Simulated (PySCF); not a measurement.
**[CrH4]-: doublet, from a tetrahedral start**

Where does doublet [CrH4]- go from a tetrahedral start, is the end point a minimum, and what are its modes, charges and moments?

The runs use PySCF 2.14.0; PBE0, basis Cr def2-TZVPD, H def2-TZVPD, no relativity, density fitting.

**1. Where the work starts**

5 atoms, charge -1, spin multiplicity 2.

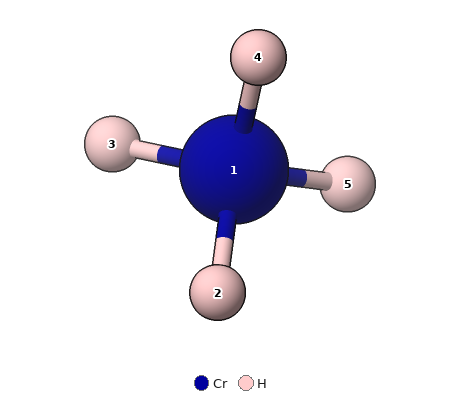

Start geometry, drawn with chromium blue, hydrogen pink; atoms are numbered from 1 in the order of the file.

```xyz
5
charge -1 multiplicity 2
Cr    0.0000    0.0000    0.0000
H     1.2574   -0.0001    0.8891
H    -1.2574    0.0000    0.8891
H     0.0000    1.2574   -0.8891
H     0.0000   -1.2574   -0.8892
```

**2. Relaxation: tetrahedral start, doublet**

The steps below are one call of a driver around PySCF. For each, scf.py gives the equivalent set-up of the SCF; relaxations use the driver's own optimiser. Before each start the driver seeks the lowest SCF state from one or more starting densities and follows internal instabilities, so scf.py alone need not reach the same state.

The program finds Td symmetry in the start, which this walk keeps. Threshold on the gradient: 0.0003 Eh/bohr, with a further test on the energy change.

The input, scf.py:

```python
from pyscf import gto, scf, dft
mol = gto.M(atom='''
Cr     0.000000     0.000000    -0.000000
H      1.257412    -0.000059     0.889125
H     -1.257412    -0.000000     0.889125
H      0.000029     1.257441    -0.889083
H     -0.000029    -1.257383    -0.889166''',
    basis={'Cr': 'def2-TZVPD', 'H': 'def2-TZVPD'},
    charge=-1, spin=1)
mf = dft.UKS(mol, xc='PBE0')
mf.grids.atom_grid = (50, 194)
aux = {'Cr': 'def2-universal-JKFIT', 'H': 'def2-universal-JKFIT'}
mf = mf.density_fit(auxbasis=aux)
mf.kernel()
```

Steps of the walk:

| step | energy (Eh) | change (kJ/mol) | largest symmetric gradient (Eh/bohr) |
| --- | --- | --- | --- |
| 0 | -1046.513548 | 0.00 | 0.02472 |
| 1 | -1046.522206 | -22.73 | 0.01426 |
| 2 | -1046.527118 | -35.63 | 0.00318 |
| 3 | -1046.527414 | -36.40 | 0.00044 |
| 4 | -1046.527420 | -36.42 | 0.00002 |

The walk took 9 s on 4 threads, shared host.

Geometry (Å) and forces (eV/Å) at some steps, with the part that breaks the symmetry left in:

```
step 0
Cr   0.000   0.000   0.000   0.000   0.000   0.035
H    1.257   0.000   0.889   0.973   0.000   0.713
H   -1.257   0.000   0.889  -0.973   0.000   0.713
H    0.000   1.257  -0.889   0.000   1.820  -0.730
H    0.000  -1.257  -0.889   0.000  -1.820  -0.730
step 1
Cr   0.000   0.000   0.000   0.000   0.000   0.064
H    1.297   0.000   0.917   0.417   0.000   0.317
H   -1.297   0.000   0.917  -0.417   0.000   0.317
H    0.000   1.297  -0.917   0.000   1.312  -0.349
H    0.000  -1.297  -0.917   0.000  -1.312  -0.349
step 2
Cr   0.000   0.000   0.000   0.000   0.000   0.094
H    1.348   0.000   0.953  -0.162   0.000  -0.097
H   -1.348   0.000   0.953   0.162   0.000  -0.097
H    0.000   1.348  -0.953   0.000   0.756   0.050
H    0.000  -1.348  -0.953   0.000  -0.756   0.050
step 3
Cr   0.000   0.000   0.000   0.000   0.000   0.100
H    1.362   0.000   0.963  -0.303   0.000  -0.198
H   -1.362   0.000   0.963   0.303   0.000  -0.198
H    0.000   1.362  -0.963   0.000   0.615   0.147
H    0.000  -1.362  -0.963   0.000  -0.615   0.147
step 4
Cr   0.000   0.000   0.000   0.000   0.000   0.101
H    1.365   0.000   0.965  -0.325   0.000  -0.213
H   -1.365   0.000   0.965   0.325   0.000  -0.213
H    0.000   1.365  -0.965   0.000   0.593   0.163
H    0.000  -1.365  -0.965   0.000  -0.593   0.163
```

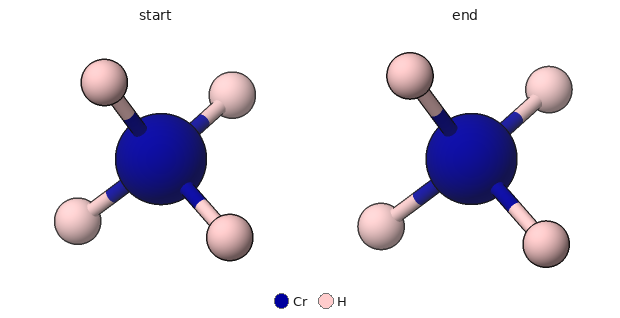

Start and end of the relaxation.

It settles in Td symmetry, 36.4 kJ/mol below the start, after 4 steps: Cr–H 1.671 Å (×4); H–Cr–H 109.5° (×6). A gradient of 0.0115 Eh/bohr that breaks the symmetry is left: this electronic state wants a lower symmetry.

**3. Releasing the symmetry**

The geometry is nudged along the force that breaks the symmetry.

The program finds C2v symmetry in the start, which may break.

Edit scf.py of step 2 so:

```diff
@@ -3,5 +3,5 @@
-Cr     0.000000     0.000000    -0.000000
-H      1.257412    -0.000059     0.889125
-H     -1.257412    -0.000000     0.889125
-H      0.000029     1.257441    -0.889083
-H     -0.000029    -1.257383    -0.889166''',
+Cr    -0.000000    -0.000000     0.000707
+H      1.339360    -0.000102     0.941205
+H     -1.339360    -0.000049     0.941205
+H      0.000028     1.410833    -0.959323
+H     -0.000028    -1.410679    -0.959550''',
```

Steps of the walk:

| step | energy (Eh) | change (kJ/mol) | largest gradient (Eh/bohr) |
| --- | --- | --- | --- |
| 0 | -1046.529631 | 0.00 | 0.01197 |
| 1 | -1046.533490 | -10.13 | 0.00792 |
| 2 | -1046.536380 | -17.72 | 0.00271 |
| 3 | -1046.536612 | -18.33 | 0.00256 |
| 4 | -1046.536882 | -19.04 | 0.00172 |
| 5 | -1046.536912 | -19.12 | 0.00107 |
| 6 | -1046.536926 | -19.15 | 0.00043 |
| 7 | -1046.536929 | -19.16 | 0.00017 |
| 8 | -1046.536929 | -19.16 | 0.00015 |

The walk took 15 s.

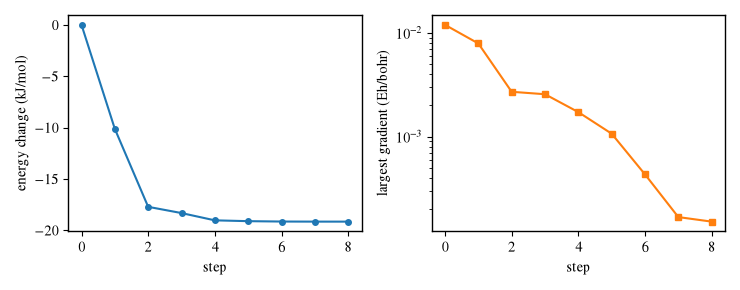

How energy and gradient fall.

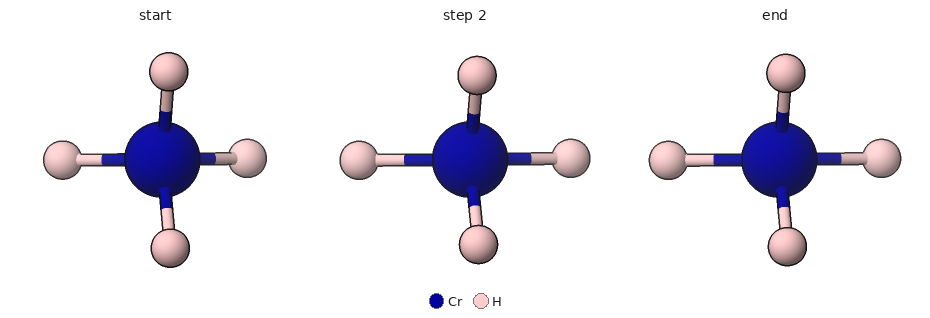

Start and end of the relaxation, with a step between.

End point (C2v, 8 steps, 19.2 kJ/mol gained): Cr–H 1.628 Å (×2), Cr–H 1.725 Å (×2); H–Cr–H 101.1° (×4), H–Cr–H 107.8°, H–Cr–H 141.8°.

**4. Frequencies**

On the finer grid the gradient is checked again; gradients at displacements of ±0.01 bohr then give force constants and infrared intensities.

Edit scf.py of step 3 so:

```diff
@@ -3,5 +3,5 @@
-Cr    -0.000000    -0.000000     0.000707
-H      1.339360    -0.000102     0.941205
-H     -1.339360    -0.000049     0.941205
-H      0.000028     1.410833    -0.959323
-H     -0.000028    -1.410679    -0.959550''',
+Cr    -0.000000     0.000002    -0.013935
+H      1.315857    -0.000136     0.945257
+H     -1.315857    -0.000158     0.945257
+H     -0.000014     1.629673    -0.579120
+H      0.000014    -1.629493    -0.579628''',
@@ -11 +11 @@
-mf.grids.atom_grid = (50, 194)
+mf.grids.atom_grid = (75, 302)
```

The driver hands on the density of the step before, so the log starts near convergence.

SCF at the final geometry:

```text
init E= -1046.53698644464
[... the frontier-level lines of each cycle are left out ...]
cycle= 1 E= -1046.53698644468  delta_E= -3.62e-11  |g|= 2.92e-06  |ddm|= 9.01e-06
Extra cycle  E= -1046.5369864447  delta_E= -2e-11  |g|= 2.32e-06  |ddm|= 7.01e-06
converged SCF energy = -1046.5369864447  <S^2> = 1.7688526  2S+1 = 2.8417267
```

The whole step took 54 s.

Geometry: C2v; Cr–H 1.628 Å (×2), Cr–H 1.725 Å (×2); H–Cr–H 101.1° (×4), H–Cr–H 107.8°, H–Cr–H 141.7°.

Modes, for the most abundant isotopes:

```tsv
symmetry	ω (cm⁻¹)	IR (km/mol)
a2	230i	0.0
b1	335	1.5
a1	470	37.1
b2	532	238
a1	555	251
b1	1339	1362
a1	1483	364
b2	1656	769
a1	1718	183
```

1 mode is imaginary, the largest at 230i cm⁻¹: a saddle point, not a minimum.

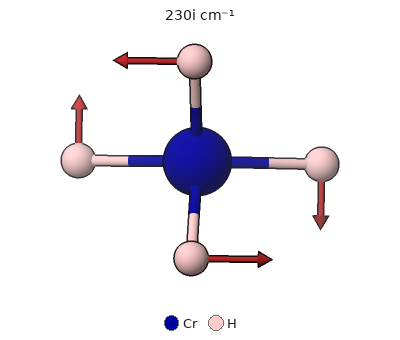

The imaginary mode, as arrows.

Properties at this point:

| Quantity | Value |
| --- | --- |
| Dipole moment about the centre of mass | 1.20 D |
| Highest occupied level | -0.17 eV |
| Lowest empty level | 2.95 eV |
| Rotational constants | 2.82, 2.15, 1.906 cm⁻¹ |
| Zero-point energy (real modes) | 48.4 kJ/mol |
| Principal polarisabilities | 54.9, 61.7, 80.5 bohr³ |
| Principal traceless quadrupole moments about the centre of mass | -9.26, 3.60, 5.67 D Å |
| Spin squared ⟨S²⟩ | 1.769 |

Populations by atom (charges in e):

```csv
atom,Mulliken,Löwdin,polar tensor,spin (Mulliken),Mayer order to Cr1
Cr1,-0.79,-0.11,0.83,1.35,–
"H2,3",-0.01,-0.21,-0.39,-0.09,0.98
"H4,5",-0.09,-0.23,-0.53,-0.08,0.91
```

Outer orbital energies (eV). α occupied: -45.58, -45.33, -3.91, -2.77, -2.75, -2.15, -2.09, -1.93; empty: 2.95, 3.12, 3.77, 5.01. β occupied: -44.52, -44.44, -43.83, -3.91, -2.67, -2.52, -2.51, -0.17; empty: 3.33, 3.39, 4.33, 4.34.

Mulliken populations on Cr1: s 7.27, p 12.94, d 4.58, f 0.00.

**5. Downhill along the imaginary mode**

The start is the last point, displaced along its most imaginary mode.

The program finds C2 symmetry in the start, which this walk keeps. The walk stops when the largest gradient is under 0.0003 Eh/bohr and the energy has settled too.

Edit scf.py of step 4 so:

```diff
@@ -3,5 +3,5 @@
-Cr    -0.000000     0.000002    -0.013935
-H      1.315857    -0.000136     0.945257
-H     -1.315857    -0.000158     0.945257
-H     -0.000014     1.629673    -0.579120
-H      0.000014    -1.629493    -0.579628''',
+Cr    -0.000000     0.000002    -0.014180
+H      1.315856     0.119864     0.945031
+H     -1.315856    -0.120158     0.944994
+H      0.096884     1.629674    -0.579365
+H     -0.096884    -1.629493    -0.579873''',
@@ -11 +11 @@
-mf.grids.atom_grid = (75, 302)
+mf.grids.atom_grid = (50, 194)
```

Steps of the walk:

| step | energy (Eh) | change (kJ/mol) | largest symmetric gradient (Eh/bohr) |
| --- | --- | --- | --- |
| 0 | -1046.537024 | 0.00 | 0.00136 |
| 1 | -1046.537072 | -0.13 | 0.00091 |
| 2 | -1046.537150 | -0.33 | 0.00065 |
| 3 | -1046.537194 | -0.45 | 0.00099 |
| 4 | -1046.537555 | -1.39 | 0.00450 |
| 5 | -1046.537628 | -1.59 | 0.00143 |
| 6 | -1046.537793 | -2.02 | 0.00076 |
| 7 | -1046.537838 | -2.14 | 0.00107 |
| 8 | -1046.537861 | -2.20 | 0.00095 |
| 9 | -1046.537872 | -2.23 | 0.00060 |
| 10 | -1046.537881 | -2.25 | 0.00041 |
| 11 | -1046.537886 | -2.26 | 0.00050 |
| 12 | -1046.537893 | -2.28 | 0.00044 |
| 13 | -1046.537898 | -2.30 | 0.00041 |
| 14 | -1046.537900 | -2.30 | 0.00021 |

The walk took 29 s.

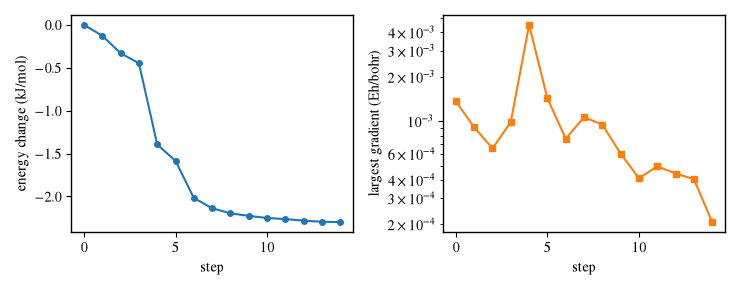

How energy and gradient fall.

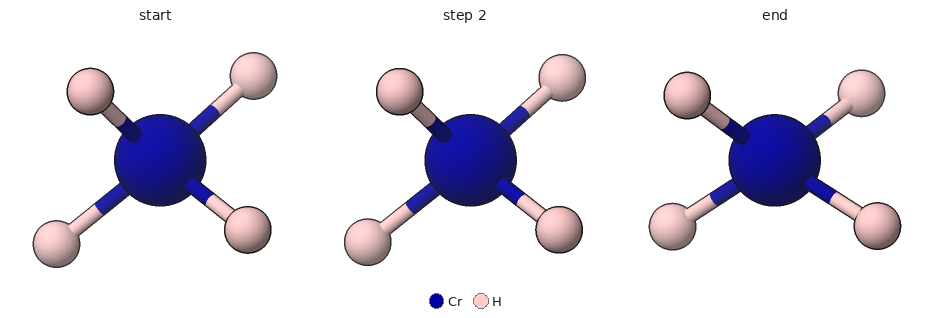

The geometry along the walk, at one scale.

It settles in D2d symmetry, 2.3 kJ/mol below the start, after 14 steps: Cr–H 1.675 Å (×4); H–Cr–H 88.7° (×2), H–Cr–H 120.8° (×4).

**6. Frequencies**

As before: finer grid, then central differences.

Edit scf.py of step 5 so:

```diff
@@ -3,5 +3,5 @@
-Cr    -0.000000     0.000002    -0.014180
-H      1.315856     0.119864     0.945031
-H     -1.315856    -0.120158     0.944994
-H      0.096884     1.629674    -0.579365
-H     -0.096884    -1.629493    -0.579873''',
+Cr    -0.000000     0.000000     0.000000
+H      1.424052     0.305832     0.827304
+H     -1.423474    -0.306634     0.828002
+H      0.217370     1.440368    -0.827031
+H     -0.217948    -1.439566    -0.828275''',
@@ -11 +11 @@
-mf.grids.atom_grid = (50, 194)
+mf.grids.atom_grid = (75, 302)
```

SCF at the final geometry:

```text
init E= -1046.53796469307
[... the frontier-level lines of each cycle are left out ...]
cycle= 1 E= -1046.53796469307  delta_E= -4.55e-13  |g|= 8.35e-06  |ddm|= 8.48e-06
Extra cycle  E= -1046.53796469281  delta_E= 2.65e-10  |g|= 2.98e-05  |ddm|= 2.35e-05
converged SCF energy = -1046.53796469281  <S^2> = 1.769824  2S+1 = 2.8424103
```

The whole step took 35 s on 4 threads, shared host.

Geometry: D2d; Cr–H 1.675 Å (×4); H–Cr–H 88.7° (×2), H–Cr–H 120.8° (×4).

Harmonic modes (main isotopes):

| symmetry | ω (cm⁻¹) | IR (km/mol) | μ (u) |
| --- | --- | --- | --- |
| e | 240 | 456 | 1.05 |
| b1 | 500 | 0.0 | 1.01 |
| b2 | 631 | 0.4 | 1.04 |
| a1 | 671 | 0.0 | 1.01 |
| e | 1465 | 1450 | 1.04 |
| b2 | 1552 | 1013 | 1.05 |
| a1 | 1627 | 0.0 | 1.01 |

Every mode is real; the point is a minimum.

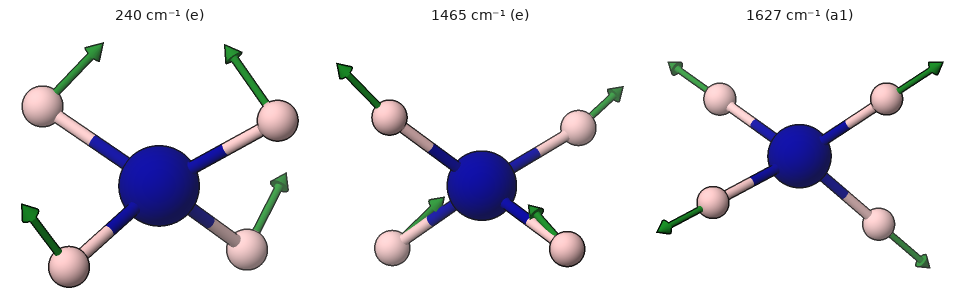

Displacements of 3 of the modes, as arrows (one member where a mode is degenerate).

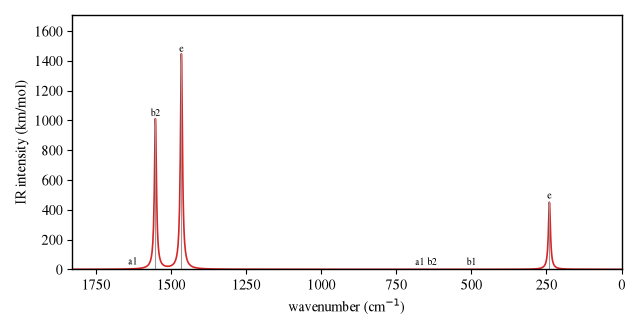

The harmonic infrared spectrum (widths in cm⁻¹). Lines are broadened to a width of 8 cm⁻¹ (Lorentzian).

Constants and moments:

```yaml
Dipole_moment_about_the_centre_of_mass: 0.00 D
Highest_occupied_level: -0.13 eV
Lowest_empty_level: 3.14 eV
Rotational_constants: 3.052, 1.972, 1.972 cm⁻¹
Zero-point_energy: 50.2 kJ/mol
Principal_polarisabilities: 66.4, 66.4, 77.9 bohr³
Principal_traceless_quadrupole_moments_about_the_centre_of_mass: -7.41, 3.70, 3.71 D Å
Entropy_at_298.15_K_and_1_bar_electronic_part_spin_only: 247.9 J/(mol K)
Heat_capacity_Cp_at_298.15_K: 62.3 J/(mol K)
Enthalpy_at_298.15_K_above_0_K: 13.89 kJ/mol
Rotational_symmetry_number: 4
Spin_squared_⟨S²⟩: 1.770
```

Charges (e) and bond orders:

```tsv
atom	Mulliken	Löwdin	polar tensor	spin (Mulliken)	Mayer order to Cr1
Cr1	-0.81	-0.13	0.77	1.36	–
H2,3,4,5	-0.05	-0.22	-0.44	-0.09	0.94
```

Outer orbital energies (eV). α occupied: -45.45, -45.45, -4.09, -2.56, -2.56, -2.36, -1.97, -1.95; empty: 3.14, 3.14, 3.75, 5.03. β occupied: -44.31, -44.31, -43.97, -4.01, -2.97, -2.34, -2.34, -0.13; empty: 3.40, 3.40, 4.06, 4.57.

Mulliken populations on Cr1: s 7.29, p 12.94, d 4.58, f 0.00.

**7. The points found, side by side**

| spin | group | bonds | imaginary modes (cm⁻¹) | ΔE (kJ/mol) | with zero-point energy |
| --- | --- | --- | --- | --- | --- |
| broken-symmetry (Ms = 1/2) | D2d | Cr–H 1.675 Å (×4) | none | 0.0 | 0.0 |
| broken-symmetry (Ms = 1/2) | C2v | Cr–H 1.628 Å (×2), Cr–H 1.725 Å (×2) | 230i | 2.6 | – |

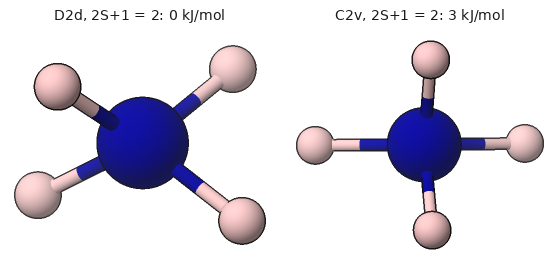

The points, lowest first (chromium blue, hydrogen pink).

**8. Results**

| quantity | value |
| --- | --- |
| minimum | broken-symmetry (Ms = 1/2), D2d |
| geometry | Cr–H 1.675 Å (×4); H–Cr–H 88.7° (×2), H–Cr–H 120.8° (×4) |
| wavenumbers (cm⁻¹) | 240 (e), 500 (b1), 631 (b2), 671 (a1), 1465 (e), 1552 (b2), 1627 (a1) |
| dipole moment (centre of mass) | 0.00 D |
| highest occupied, lowest empty level (either spin) | -0.13, 3.14 eV |
| polar-tensor charge of Cr1 | +0.77 e |
| zero-point energy | 50.2 kJ/mol |
| entropy at 298.15 K | 247.9 J/(mol K) |
| ⟨S²⟩ | 1.770 |

What this shows: The tetrahedral start (Td) ends in a minimum of D2d symmetry, after a stop at a saddle point 2.6 kJ/mol higher, from which it was pushed off along an imaginary mode. The determinant is spin-contaminated (⟨S²⟩ = 1.77 against 0.75), so it is no pure spin state. The strongest infrared band lies at 1465 cm⁻¹ (e, stretch). Other starts or spin states, not run here, may lie lower. The determinant is spin-contaminated (⟨S²⟩ = 1.77, pure value 0.75). Open d and f shells are described by one determinant, and the ground state may have another occupation or spin.

The search up to here took 2.6 min.
